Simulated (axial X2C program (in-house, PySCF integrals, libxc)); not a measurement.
# AtK⁺: relativistic diatomic calculation

AtK⁺. The reference is closed-shell AtK²⁺; the roots are the vertical energy changes on adding an electron to it, which gives states of AtK⁺. The distance is the PBE0 minimum at charge 1. Computed at this level: EOM-EA-CCSD, two-component X2C with atomic mean-field Coulomb and Gaunt terms, At dyall-acv3z, K dyall-acv3z (cores contracted) (axial X2C program (in-house, PySCF integrals, libxc)).

**Input**
```
{"zs": [85, 19], "q": 1, "bas": ["dyall-acv3z", "dyall-acv3z"], "r0": 3.43, "eom": "ea", "thr": -1.0, "nmax": 92, "grid": [1, 0.96, 1.045, 0.92, 1.09, 1.15]}
```

The line is the task of a batch: nuclear charges, charge, bases, a first guess of the distance and further settings. This report covers the levels named above. The log is that of the reference distance 3.659 Å.

The run was one of a batch that the task file lists, launched with:
```bash
python <driver script> task.json out
```

**Output**
```
two-component X2C + atomic mean field  HF
basis functions 271  fitting functions 1308  grid points 5809
iter        total energy     max residual
   1     -23479.119949095     1.06e+00
   2     -23479.152374130     6.75e-03
   3     -23479.152706491     3.16e-03
   4     -23479.152743789     8.59e-04
   5     -23479.152749127     8.17e-05
   6     -23479.152749402     1.82e-05
   7     -23479.152749422     3.82e-06
   8     -23479.152749424     9.77e-07
   9     -23479.152749425     5.11e-07
converged
one-electron -32453.30900074  Coulomb 9211.09706422  exact exchange -447.42339295  xc functional 0.00000000  nuclear repulsion 233.56687500  atomic mean-field constant -23.08429496
correlated 14  virtual 324  natural virtual 92  E(MP2) -0.313269705  MP2 remainder -0.055306106
iter   CCSD correlation   residual
   1     -0.286323992   1.25e-01
   2     -0.295925270   7.36e-02
   3     -0.298176199   4.91e-02
   4     -0.299269133   2.82e-02
   5     -0.299743678   1.45e-02
   6     -0.300031852   7.14e-03
   7     -0.300075436   2.26e-03
   8     -0.300062543   9.58e-04
   9     -0.300057834   5.78e-04
  10     -0.300059995   2.85e-04
  11     -0.300062752   9.03e-05
  12     -0.300064184   2.83e-05
  13     -0.300064654   1.30e-05
  14     -0.300064981   7.82e-06
  15     -0.300065159   4.68e-06
  16     -0.300065256   2.87e-06
  17     -0.300065325   1.85e-06
  18     -0.300065364   1.03e-06
  19     -0.300065375   4.17e-07
(T) -0.007187638515183301  T1 0.0049  D1 0.0087  max T2 0.282
EOM-EA-CCSD roots
2*Omega      energy/Eh   energy/eV  one-particle weight
    1      -0.40427739    -11.0009      0.001
    1      -0.29651688     -8.0686      0.001
    1      -0.28288047     -7.6976      0.977
    1      -0.23372110     -6.3599      0.716
    1      -0.22716811     -6.1816      0.618
    3      -0.48585476    -13.2208      0.954
    3      -0.23445777     -6.3799      0.112
    3      -0.22608258     -6.1520      0.239
    3      -0.22025668     -5.9935      0.524
    5      -0.23643450     -6.4337      0.000
    5      -0.18486159     -5.0303      0.354
    7      -0.18227803     -4.9600      0.000
```

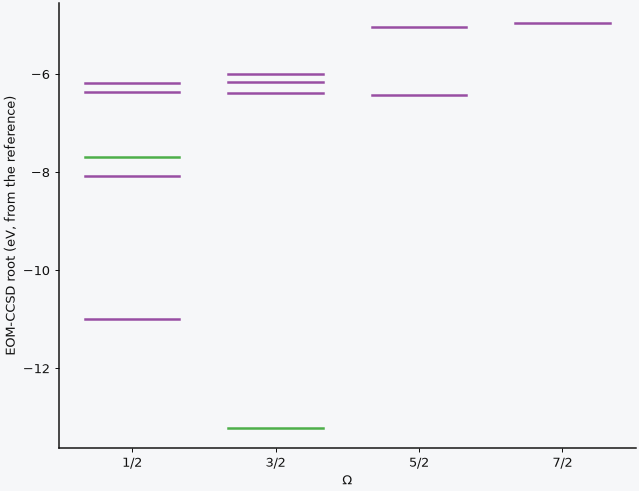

Figure 1. EOM-CCSD roots by Ω at 3.66 Å; roots whose one-particle weight is under 0.8 have the second colour. The lowest has Ω = 3/2 and lies at −13.221 eV, with one-particle weight 0.95. 10 of the 12 roots are less well described at this level.

**Key numbers**

- outcome: converged
- HF energy of the reference AtK²⁺: −23479.15275 hartree
- MP2 energy of the reference AtK²⁺: −23479.46602 hartree
- CCSD energy of the reference AtK²⁺ (with the MP2 share of the virtual spinors left out of the coupled-cluster step): −23479.50812 hartree
- CCSD(T) energy of the reference AtK²⁺: −23479.51531 hartree
- T1 diagnostic (spinor form; for a closed shell √2 times the usual value): 0.005
- hardware: 1 thread of Intel Xeon (Sapphire Rapids), 256 GiB of memory available, shared host
- wall time: 51 s
- peak memory: 0.96 GiB
